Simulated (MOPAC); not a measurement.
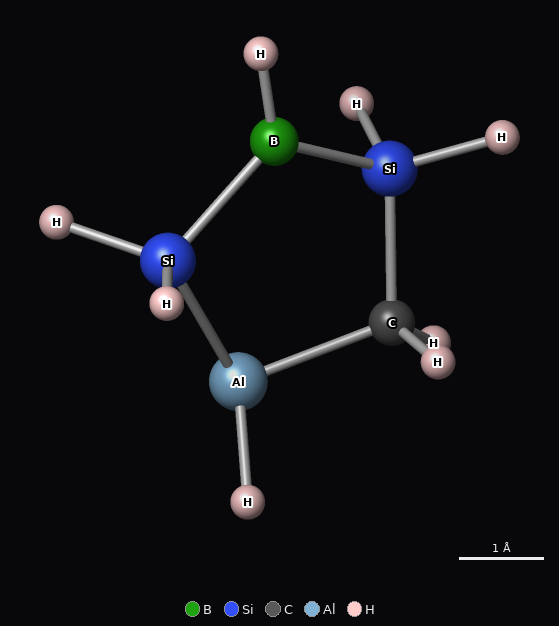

The starting structure (ball-and-stick view, seen at a tilt). Sticks mark near contacts.

# CH8AlBSi2: geometry relaxation (part 1 of 2)

- system: CH8AlBSi2, SMILES B1[SiH2][CH2][AlH][SiH2]1
- method: PM6-DH2, closed shell, dispersion DH2, COSMO solvent dmf (MOPAC 23.2.5)

The program's output
```
MOPAC v23.2.5
PM6-DH2 CALCULATION RESULTS

 *  PM6-DH2    - CORRECT DISPERSION AND HYDROGEN BOND TERMS USING PM6-DH2
 *  EPS=37.2   - USE COSMO IMPLICIT SOLVATION MODEL
 *  BFGS       - USE THE BFGS GEOMETRY OPTIMIZER
 *  THREADS=1  - MULTI-THREADING NOT USED
 *  CYCLES=    - DO A MAXIMUM OF 200 STEPS
 *  GNORM      - EXIT WHEN GRADIENT NORM DROPS BELOW 1.000
 *  SCFCRT     - DEFAULT SCF CRITERION REPLACED BY   0.100E-04
 *  ITRY=      - DO A MAXIMUM OF   400 ITERATIONS FOR SCF
 *  DAMP=      - DAMP SCF OSCILLATIONS USING DAMP=  1.00
 *  AUX        - OUTPUT AUXILIARY INFORMATION
 *  PL         - MONITOR CONVERGENCE IN DENSITY MATRIX
PM6-DH2 EPS=37.2 GNORM=1 SCFCRT=1D-5 BFGS ITRY=400 PL DAMP=1.0 CYCLES=200 AUX(PRECISION=9) THREADS=1

   ATOM   CHEMICAL          X               Y               Z
  NUMBER   SYMBOL      (ANGSTROMS)     (ANGSTROMS)     (ANGSTROMS)

     1       B         -0.91850000  *  -1.26013000  *   0.00468000  *
     2      Si          1.01710000  *  -1.32691000  *   0.13665000  *
     3       C          1.63260000  *   0.43171000  *  -0.07600000  *
     4      Al          0.28149000  *   1.67841000  *   0.67707000  *
     5      Si         -1.70071000  *   0.49215000  *   0.24185000  *
     6       H         -1.58666000  *  -2.23125000  *  -0.04576000  *
     7       H          1.67315000  *  -2.13334000  *  -0.90297000  *
     8       H          1.29480000  *  -1.88467000  *   1.46900000  *
     9       H          1.62725000  *   0.66469000  *  -1.15732000  *
    10       H          2.66455000  *   0.54791000  *   0.31759000  *
    11       H          0.26381000  *   2.98283000  *  -0.24358000  *
    12       H         -2.46789000  *   0.91644000  *  -0.94086000  *
    13       H         -2.54687000  *   0.49814000  *   1.44472000  *

          CARTESIAN COORDINATES

    NO.       ATOM           X           Y           Z

     1         B         -0.9185     -1.2601      0.0047
     2        Si          1.0171     -1.3269      0.1366
     3         C          1.6326      0.4317     -0.0760
     4        Al          0.2815      1.6784      0.6771
     5        Si         -1.7007      0.4922      0.2419
     6         H         -1.5867     -2.2313     -0.0458
     7         H          1.6732     -2.1333     -0.9030
     8         H          1.2948     -1.8847      1.4690
     9         H          1.6273      0.6647     -1.1573
    10         H          2.6646      0.5479      0.3176
    11         H          0.2638      2.9828     -0.2436
    12         H         -2.4679      0.9164     -0.9409
    13         H         -2.5469      0.4981      1.4447

           Empirical Formula: C H8 B Si2 Al  =    13 atoms

      MOLECULAR POINT GROUP   :   C1

      RHF CALCULATION, NO. OF DOUBLY OCCUPIED LEVELS = 13

          Geometry optimization using BFGS
  SCF CRITERION =    0.1000E-04
 ITERATION   1 PLS= 0.100E+01 0.000E+00 ENERGY     4103.168626 DELTAE 4003.1686256
 ITERATION   2 PLS= 0.976E+00 0.000E+00 ENERGY      113.735347 DELTAE-3989.4332786
 ITERATION   3 PLS= 0.537E-01 0.000E+00 ENERGY       87.734908 DELTAE  -26.0004394
 ITERATION   4 PLS= 0.367E-01 0.000E+00 ENERGY       56.308550 DELTAE  -31.4263580
 ITERATION   5 PLS= 0.460E-01 0.000E+00 ENERGY       61.648530 DELTAE    5.3399799
 ITERATION   6 PLS= 0.292E-01 0.000E+00 ENERGY       60.055334 DELTAE   -1.5931957
 ITERATION   7 PLS= 0.198E-01 0.000E+00 ENERGY       55.467204 DELTAE   -4.5881299
 ITERATION   8 PLS= 0.924E-02 0.000E+00 ENERGY       59.094819 DELTAE    3.6276156
 ITERATION   9 PLS= 0.412E-02 0.000E+00 ENERGY       59.057627 DELTAE   -0.0371921
 ITERATION  10 PLS= 0.245E-02 0.000E+00 ENERGY       59.003658 DELTAE   -0.0539698
 ITERATION  11 PLS= 0.576E-03 0.000E+00 ENERGY       59.037833 DELTAE    0.0341758
 ITERATION  12 PLS= 0.313E-03 0.000E+00 ENERGY       59.037669 DELTAE   -0.0001648
 ITERATION  13 PLS= 0.190E-03 0.000E+00 ENERGY       59.037500 DELTAE   -0.0001684
 ITERATION  14 PLS= 0.287E-04 0.000E+00 ENERGY       59.037593 DELTAE    0.0000927
 ITERATION   1 PLS= 0.204E-04 0.000E+00 ENERGY       57.013174 DELTAE  -42.9868265
 ITERATION   2 PLS= 0.181E-01 0.000E+00 ENERGY       56.816186 DELTAE   -0.1969876
 ITERATION   3 PLS= 0.610E-02 0.000E+00 ENERGY       56.775874 DELTAE   -0.0403118
 ITERATION   4 PLS= 0.294E-02 0.000E+00 ENERGY       56.744502 DELTAE   -0.0313723
 ITERATION   5 PLS= 0.568E-03 0.000E+00 ENERGY       56.761042 DELTAE    0.0165403
 ITERATION   6 PLS= 0.212E-03 0.000E+00 ENERGY       56.760979 DELTAE   -0.0000637
 ITERATION   7 PLS= 0.107E-03 0.000E+00 ENERGY       56.760908 DELTAE   -0.0000702
 ITERATION   8 PLS= 0.197E-04 0.000E+00 ENERGY       56.760943 DELTAE    0.0000350

          *********************************************
          *                                           *
          *                 WARNING                   *
          *                                           *
          *********************************************

          Dispersion parameters missing for Silicon
          Dispersion parameters missing for Aluminum

          *********************************************
          *                                           *
          *              END OF WARNING               *
          *                                           *
          *********************************************

 ITERATION   1 PLS= 0.116E-04 0.000E+00 ENERGY       50.254396 DELTAE  -49.7456036
 ITERATION   2 PLS= 0.393E-02 0.000E+00 ENERGY       49.796911 DELTAE   -0.4574857
 ITERATION   3 PLS= 0.166E-02 0.000E+00 ENERGY       49.738927 DELTAE   -0.0579839
 ITERATION   4 PLS= 0.939E-03 0.000E+00 ENERGY       49.703303 DELTAE   -0.0356236
 ITERATION   5 PLS= 0.558E-03 0.000E+00 ENERGY       49.723297 DELTAE    0.0199939
 ITERATION   6 PLS= 0.335E-03 0.000E+00 ENERGY       49.723119 DELTAE   -0.0001778
 ITERATION   1 PLS= 0.218E-03 0.000E+00 ENERGY       36.263441 DELTAE  -63.7365593
 ITERATION   2 PLS= 0.241E-01 0.000E+00 ENERGY       22.423899 DELTAE  -13.8395421
 ITERATION   3 PLS= 0.971E-02 0.000E+00 ENERGY       21.133392 DELTAE   -1.2905062
 ITERATION   4 PLS= 0.803E-02 0.000E+00 ENERGY       20.428795 DELTAE   -0.7045972
[... 819 lines of further cycles ...]
 ITERATION   7 PLS= 0.779E-03 0.000E+00 ENERGY      -13.538312 DELTAE   -0.0021314
 ITERATION   8 PLS= 0.945E-04 0.000E+00 ENERGY      -13.536880 DELTAE    0.0014323
 ITERATION   1 PLS= 0.844E-04 0.000E+00 ENERGY      -13.536752 DELTAE -113.5367518
 ITERATION   2 PLS= 0.582E-03 0.000E+00 ENERGY      -13.539934 DELTAE   -0.0031824
 ITERATION   3 PLS= 0.356E-03 0.000E+00 ENERGY      -13.540612 DELTAE   -0.0006773
 ITERATION   4 PLS= 0.304E-03 0.000E+00 ENERGY      -13.541376 DELTAE   -0.0007648
 ITERATION   1 PLS= 0.127E-03 0.000E+00 ENERGY      -13.540908 DELTAE -113.5409076
 ITERATION   2 PLS= 0.843E-04 0.000E+00 ENERGY      -13.540913 DELTAE   -0.0000053
 ITERATION   3 PLS= 0.592E-04 0.000E+00 ENERGY      -13.540915 DELTAE   -0.0000021
 ITERATION   4 PLS= 0.429E-04 0.000E+00 ENERGY      -13.540922 DELTAE   -0.0000074

                    NO POINT LOWER IN ENERGY THAN THE STARTING POINT
                    COULD BE FOUND IN THE LINE MINIMIZATION
 CYCLE:    76 TIME:   0.043 TIME LEFT:  2.00D  GRAD.:     6.237 HEAT: -14.01063
 ITERATION   1 PLS= 0.307E-05 0.000E+00 ENERGY      -13.524483 DELTAE -113.5244831
 ITERATION   2 PLS= 0.621E-03 0.000E+00 ENERGY      -13.540083 DELTAE   -0.0156003
 ITERATION   3 PLS= 0.390E-03 0.000E+00 ENERGY      -13.542114 DELTAE   -0.0020303
 ITERATION   4 PLS= 0.220E-03 0.000E+00 ENERGY      -13.543576 DELTAE   -0.0014627
 ITERATION   1 PLS= 0.855E-04 0.000E+00 ENERGY      -13.575171 DELTAE -113.5751711
 ITERATION   2 PLS= 0.725E-03 0.000E+00 ENERGY      -13.586209 DELTAE   -0.0110381
 ITERATION   3 PLS= 0.337E-03 0.000E+00 ENERGY      -13.587873 DELTAE   -0.0016639
 ITERATION   4 PLS= 0.178E-03 0.000E+00 ENERGY      -13.588900 DELTAE   -0.0010267
 CYCLE:    77 TIME:   0.027 TIME LEFT:  2.00D  GRAD.:     4.582 HEAT: -14.05761
[... 287 lines of further cycles ...]
 ITERATION   3 PLS= 0.539E-04 0.000E+00 ENERGY      -13.929295 DELTAE   -0.0000234
 ITERATION   4 PLS= 0.232E-04 0.000E+00 ENERGY      -13.929306 DELTAE   -0.0000108
 ITERATION   1 PLS= 0.766E-05 0.000E+00 ENERGY      -13.920595 DELTAE -113.9205945
 ITERATION   2 PLS= 0.656E-04 0.000E+00 ENERGY      -13.920620 DELTAE   -0.0000258
 ITERATION   3 PLS= 0.298E-04 0.000E+00 ENERGY      -13.920624 DELTAE   -0.0000038
 ITERATION   4 PLS= 0.135E-04 0.000E+00 ENERGY      -13.920626 DELTAE   -0.0000023
 ITERATION   1 PLS= 0.480E-05 0.000E+00 ENERGY      -13.929271 DELTAE -113.9292706
 ITERATION   2 PLS= 0.662E-04 0.000E+00 ENERGY      -13.929296 DELTAE   -0.0000258
 ITERATION   3 PLS= 0.299E-04 0.000E+00 ENERGY      -13.929300 DELTAE   -0.0000036
 ITERATION   4 PLS= 0.136E-04 0.000E+00 ENERGY      -13.929302 DELTAE   -0.0000019

                    NO POINT LOWER IN ENERGY THAN THE STARTING POINT
                    COULD BE FOUND IN THE LINE MINIMIZATION
 CYCLE:   100 TIME:   0.078 TIME LEFT:  2.00D  GRAD.:     3.046 HEAT: -14.39607
 ITERATION   1 PLS= 0.329E-05 0.000E+00 ENERGY      -13.888043 DELTAE -113.8880430
 ITERATION   2 PLS= 0.115E-02 0.000E+00 ENERGY      -13.907573 DELTAE   -0.0195300
 ITERATION   3 PLS= 0.526E-03 0.000E+00 ENERGY      -13.910387 DELTAE   -0.0028143
 ITERATION   4 PLS= 0.458E-03 0.000E+00 ENERGY      -13.912495 DELTAE   -0.0021080
 ITERATION   5 PLS= 0.215E-03 0.000E+00 ENERGY      -13.911264 DELTAE    0.0012308
 ITERATION   1 PLS= 0.150E-03 0.000E+00 ENERGY      -13.911923 DELTAE -113.9119227
 ITERATION   2 PLS= 0.940E-03 0.000E+00 ENERGY      -13.925530 DELTAE   -0.0136077
 ITERATION   3 PLS= 0.343E-03 0.000E+00 ENERGY      -13.927243 DELTAE   -0.0017125
 ITERATION   4 PLS= 0.293E-03 0.000E+00 ENERGY      -13.928238 DELTAE   -0.0009955
 ITERATION   5 PLS= 0.154E-03 0.000E+00 ENERGY      -13.927708 DELTAE    0.0005299
 ITERATION   1 PLS= 0.110E-03 0.000E+00 ENERGY      -13.922773 DELTAE -113.9227725
 ITERATION   2 PLS= 0.194E-03 0.000E+00 ENERGY      -13.923743 DELTAE   -0.0009707
 ITERATION   3 PLS= 0.123E-03 0.000E+00 ENERGY      -13.923927 DELTAE   -0.0001840
 ITERATION   4 PLS= 0.102E-03 0.000E+00 ENERGY      -13.924128 DELTAE   -0.0002006
 ITERATION   1 PLS= 0.365E-04 0.000E+00 ENERGY      -13.894685 DELTAE -113.8946851
 ITERATION   2 PLS= 0.941E-03 0.000E+00 ENERGY      -13.914619 DELTAE   -0.0199342
 ITERATION   3 PLS= 0.426E-03 0.000E+00 ENERGY      -13.918324 DELTAE   -0.0037048
 ITERATION   4 PLS= 0.322E-03 0.000E+00 ENERGY      -13.921602 DELTAE   -0.0032776
 ITERATION   5 PLS= 0.119E-03 0.000E+00 ENERGY      -13.919590 DELTAE    0.0020117
 ITERATION   1 PLS= 0.781E-04 0.000E+00 ENERGY      -13.872671 DELTAE -113.8726706
 ITERATION   2 PLS= 0.129E-02 0.000E+00 ENERGY      -13.911282 DELTAE   -0.0386118
 ITERATION   3 PLS= 0.580E-03 0.000E+00 ENERGY      -13.918445 DELTAE   -0.0071626
 ITERATION   4 PLS= 0.440E-03 0.000E+00 ENERGY      -13.924713 DELTAE   -0.0062677
 ITERATION   5 PLS= 0.163E-03 0.000E+00 ENERGY      -13.920882 DELTAE    0.0038306
 ITERATION   6 PLS= 0.107E-03 0.000E+00 ENERGY      -13.920906 DELTAE   -0.0000242
 ITERATION   1 PLS= 0.742E-04 0.000E+00 ENERGY      -13.920310 DELTAE -113.9203103
 ITERATION   2 PLS= 0.329E-03 0.000E+00 ENERGY      -13.923158 DELTAE   -0.0028477
 ITERATION   3 PLS= 0.165E-03 0.000E+00 ENERGY      -13.923691 DELTAE   -0.0005330
 ITERATION   4 PLS= 0.128E-03 0.000E+00 ENERGY      -13.924168 DELTAE   -0.0004771
 ITERATION   5 PLS= 0.448E-04 0.000E+00 ENERGY      -13.923874 DELTAE    0.0002937
 ITERATION   1 PLS= 0.292E-04 0.000E+00 ENERGY      -13.928245 DELTAE -113.9282448
 ITERATION   2 PLS= 0.176E-03 0.000E+00 ENERGY      -13.928869 DELTAE   -0.0006241
 ITERATION   3 PLS= 0.817E-04 0.000E+00 ENERGY      -13.928984 DELTAE   -0.0001154
 ITERATION   4 PLS= 0.538E-04 0.000E+00 ENERGY      -13.929080 DELTAE   -0.0000955
 ITERATION   1 PLS= 0.208E-04 0.000E+00 ENERGY      -13.920620 DELTAE -113.9206203
 ITERATION   2 PLS= 0.848E-04 0.000E+00 ENERGY      -13.920679 DELTAE   -0.0000589
 ITERATION   3 PLS= 0.374E-04 0.000E+00 ENERGY      -13.920690 DELTAE   -0.0000103
 ITERATION   4 PLS= 0.195E-04 0.000E+00 ENERGY      -13.920696 DELTAE   -0.0000069
 ITERATION   1 PLS= 0.608E-05 0.000E+00 ENERGY      -13.929222 DELTAE -113.9292218
 ITERATION   2 PLS= 0.777E-04 0.000E+00 ENERGY      -13.929262 DELTAE   -0.0000404
 ITERATION   3 PLS= 0.342E-04 0.000E+00 ENERGY      -13.929269 DELTAE   -0.0000070
 ITERATION   4 PLS= 0.173E-04 0.000E+00 ENERGY      -13.929274 DELTAE   -0.0000049
 ITERATION   1 PLS= 0.676E-05 0.000E+00 ENERGY      -13.929272 DELTAE -113.9292715
 ITERATION   2 PLS= 0.479E-05 0.000E+00 ENERGY      -13.929272 DELTAE   -0.0000000
 ITERATION   3 PLS= 0.353E-05 0.000E+00 ENERGY      -13.929272 DELTAE   -0.0000000
 ITERATION   4 PLS= 0.260E-05 0.000E+00 ENERGY      -13.929272 DELTAE   -0.0000000

                    NO POINT LOWER IN ENERGY THAN THE STARTING POINT
                    COULD BE FOUND IN THE LINE MINIMIZATION

                    SINCE COS WAS JUST RESET,THE SEARCH IS BEING ENDED
 ITERATION   1 PLS= 0.193E-05 0.000E+00 ENERGY      -13.929388 DELTAE -113.9293879
 ITERATION   2 PLS= 0.383E-05 0.000E+00 ENERGY      -13.929388 DELTAE   -0.0000003
 ITERATION   3 PLS= 0.162E-05 0.000E+00 ENERGY      -13.929388 DELTAE   -0.0000001
 ITERATION   4 PLS= 0.100E-05 0.000E+00 ENERGY      -13.929388 DELTAE   -0.0000000

 -------------------------------------------------------------------------------
 PM6-DH2 EPS=37.2 GNORM=1 SCFCRT=1D-5 BFGS ITRY=400 PL DAMP=1.0 CYCLES=200 AUX(PRECISION=9) THREADS=1

     THE LINE MINIMIZATION FAILED TWICE IN A ROW.   TAKE CARE!
     SCF FIELD WAS ACHIEVED

                              PM6-DH2 CALCULATION

          FINAL HEAT OF FORMATION =        -14.39607 KCAL/MOL =     -60.23316 KJ/MOL
          VAN DER WAALS AREA      =        156.23 SQUARE ANGSTROMS

          DIELECTRIC ENERGY       =         -0.16291 EV
          COSMO AREA              =        156.23 SQUARE ANGSTROMS
          COSMO VOLUME            =        163.01 CUBIC ANGSTROMS

          GRADIENT NORM           =          3.03252          =       0.84107 PER ATOM
          IONIZATION POTENTIAL    =          8.446018 EV
          HOMO LUMO ENERGIES (EV) =         -8.446 -1.357
          NO. OF FILLED LEVELS    =         13
          MOLECULAR WEIGHT        =        114.0367         POINT GROUP:  C1

          MOLECULAR DIMENSIONS (Angstroms)

            Atom       Atom       Distance
            H    13    H    10     5.60326
            H    11    H     6     5.26621
            H     8    H    12     4.06268

          SCF CALCULATIONS        =        207

          WALL-CLOCK TIME         =      2.574 SECONDS
          COMPUTATION TIME        =      2.559 SECONDS

       FINAL  POINT  AND  DERIVATIVES

   PARAMETER     ATOM    TYPE            VALUE        GRADIENT
      1          1  B    CARTESIAN X    -0.984788     -0.419077  KCAL/ANGSTROM
      2          1  B    CARTESIAN Y    -1.476832      0.043743  KCAL/ANGSTROM
      3          1  B    CARTESIAN Z    -0.093398     -0.124595  KCAL/ANGSTROM
      4          2 Si    CARTESIAN X     0.921327      0.542047  KCAL/ANGSTROM
      5          2 Si    CARTESIAN Y    -1.005642      0.797240  KCAL/ANGSTROM
      6          2 Si    CARTESIAN Z     0.497648     -1.150329  KCAL/ANGSTROM
      7          3  C    CARTESIAN X     1.744643     -0.358536  KCAL/ANGSTROM
      8          3  C    CARTESIAN Y     0.322957     -0.608413  KCAL/ANGSTROM
      9          3  C    CARTESIAN Z    -0.338156     -0.565643  KCAL/ANGSTROM
     10          4 Al    CARTESIAN X     0.136558     -0.000630  KCAL/ANGSTROM
     11          4 Al    CARTESIAN Y     1.037110     -1.018759  KCAL/ANGSTROM
     12          4 Al    CARTESIAN Z     0.831121     -0.936464  KCAL/ANGSTROM
     13          5 Si    CARTESIAN X    -1.700737      0.015997  KCAL/ANGSTROM
     14          5 Si    CARTESIAN Y     0.482904     -0.392628  KCAL/ANGSTROM
     15          5 Si    CARTESIAN Z     0.085229     -0.072991  KCAL/ANGSTROM
     16          6  H    CARTESIAN X    -1.595470      0.210738  KCAL/ANGSTROM
     17          6  H    CARTESIAN Y    -2.478113      0.778531  KCAL/ANGSTROM
     18          6  H    CARTESIAN Z    -0.237082      0.671472  KCAL/ANGSTROM
     19          7  H    CARTESIAN X     1.735063     -0.486089  KCAL/ANGSTROM
     20          7  H    CARTESIAN Y    -2.197515      0.295898  KCAL/ANGSTROM
     21          7  H    CARTESIAN Z     0.790416      0.109424  KCAL/ANGSTROM
     22          8  H    CARTESIAN X     0.525667     -0.234713  KCAL/ANGSTROM
     23          8  H    CARTESIAN Y    -0.647489     -0.334567  KCAL/ANGSTROM
     24          8  H    CARTESIAN Z     1.988525      0.230052  KCAL/ANGSTROM
     25          9  H    CARTESIAN X     1.653947      0.511657  KCAL/ANGSTROM
     26          9  H    CARTESIAN Y     0.612069      0.179172  KCAL/ANGSTROM
     27          9  H    CARTESIAN Z    -1.385152      0.887492  KCAL/ANGSTROM
     28         10  H    CARTESIAN X     2.691788      0.499534  KCAL/ANGSTROM
     29         10  H    CARTESIAN Y     0.743614      0.250790  KCAL/ANGSTROM
     30         10  H    CARTESIAN Z     0.033990      0.665960  KCAL/ANGSTROM
     31         11  H    CARTESIAN X     0.689508      0.000636  KCAL/ANGSTROM
     32         11  H    CARTESIAN Y     2.233730      0.173273  KCAL/ANGSTROM
     33         11  H    CARTESIAN Z     1.731864     -0.088303  KCAL/ANGSTROM
     34         12  H    CARTESIAN X    -1.958712     -0.457339  KCAL/ANGSTROM
     35         12  H    CARTESIAN Y     1.230849     -0.081051  KCAL/ANGSTROM
     36         12  H    CARTESIAN Z    -1.205911      0.161374  KCAL/ANGSTROM
     37         13  H    CARTESIAN X    -2.813547      0.175770  KCAL/ANGSTROM
     38         13  H    CARTESIAN Y     0.731823     -0.083230  KCAL/ANGSTROM
     39         13  H    CARTESIAN Z     1.076894      0.212549  KCAL/ANGSTROM

   ATOM   CHEMICAL          X               Y               Z
  NUMBER   SYMBOL      (ANGSTROMS)     (ANGSTROMS)     (ANGSTROMS)

     1       B         -0.98478845  *  -1.47683205  *  -0.09339770  *
     2      Si          0.92132663  *  -1.00564220  *   0.49764758  *
     3       C          1.74464295  *   0.32295680  *  -0.33815565  *
     4      Al          0.13655840  *   1.03710994  *   0.83112104  *
     5      Si         -1.70073684  *   0.48290397  *   0.08522933  *
     6       H         -1.59546995  *  -2.47811320  *  -0.23708198  *
     7       H          1.73506260  *  -2.19751458  *   0.79041588  *
     8       H          0.52566735  *  -0.64748909  *   1.98852461  *
     9       H          1.65394693  *   0.61206900  *  -1.38515208  *
    10       H          2.69178800  *   0.74361446  *   0.03399022  *
    11       H          0.68950783  *   2.23373005  *   1.73186383  *
    12       H         -1.95871160  *   1.23084917  *  -1.20591108  *
    13       H         -2.81354680  *   0.73182265  *   1.07689441  *

                             CARTESIAN COORDINATES

   1    B       -0.984788452    -1.476832051    -0.093397702
   2   Si        0.921326632    -1.005642198     0.497647582
   3    C        1.744642951     0.322956799    -0.338155649
   4   Al        0.136558399     1.037109945     0.831121039
   5   Si       -1.700736844     0.482903968     0.085229335
   6    H       -1.595469953    -2.478113203    -0.237081977
   7    H        1.735062597    -2.197514580     0.790415880
   8    H        0.525667349    -0.647489089     1.988524615
   9    H        1.653946926     0.612068995    -1.385152076
  10    H        2.691788003     0.743614464     0.033990221
  11    H        0.689507826     2.233730048     1.731863833
  12    H       -1.958711598     1.230849170    -1.205911078
  13    H       -2.813546805     0.731822646     1.076894410

           Empirical Formula: C H8 B Si2 Al  =    13 atoms

      MOLECULAR POINT GROUP   :   C1

                  EIGENVALUES
 -24.76822 -20.94704 -18.39840 -16.21076 -14.69571 -13.95119 -12.38732 -11.81493
 -11.63007 -10.91325  -9.80316  -9.35528  -8.44602  -1.35746  -0.75817  -0.33414
   0.41654   0.77811   0.86177   1.02020   1.51007   1.83864   2.07893   2.09316
   2.22291   2.60398   3.30763   3.58418   3.77549   4.37086   4.48329   4.54870
   4.89475   5.29162   5.49600   6.12629   6.34369   7.16130 108.50712 108.75034
 108.81549 109.78775 110.31881

              NET ATOMIC CHARGES AND DIPOLE CONTRIBUTIONS
```
